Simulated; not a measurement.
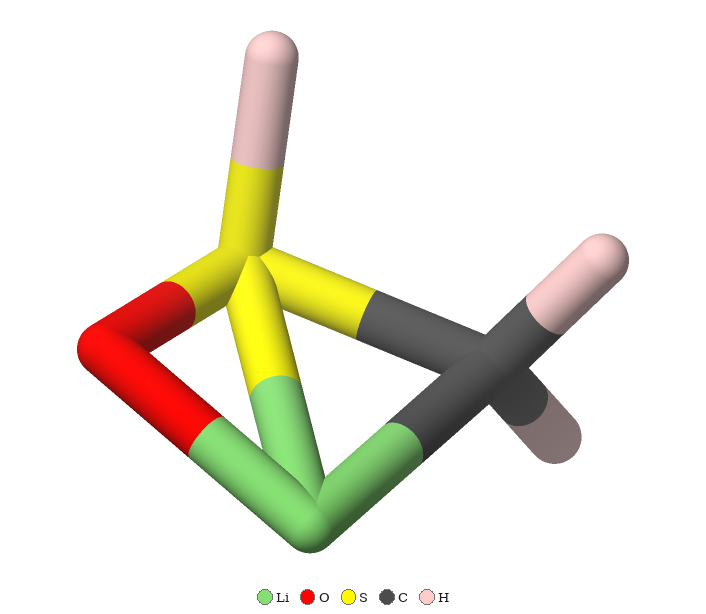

The geometry was computed by an optimisation with PBE0-D4/def2-TZVP. No frequency run is at hand to confirm it as a minimum. Method: RKS PBE0-D4/def2-TZVPP.

What does the calculation give?

The species is CH3LiOS.
- HOMO energy (Kohn–Sham orbital): −6.05 eV
- LUMO energy (Kohn–Sham orbital): −0.50 eV
- HOMO–LUMO gap: 5.56 eV
- dispersion correction: −10.1 kJ/mol

Time and hardware: the PBE0-D4/def2-TZVPP run behind this (7 atoms in its input) took 2.8 s of wall time on 2 threads of Arm Neoverse V1. The host was shared with other jobs. The program was a development build.
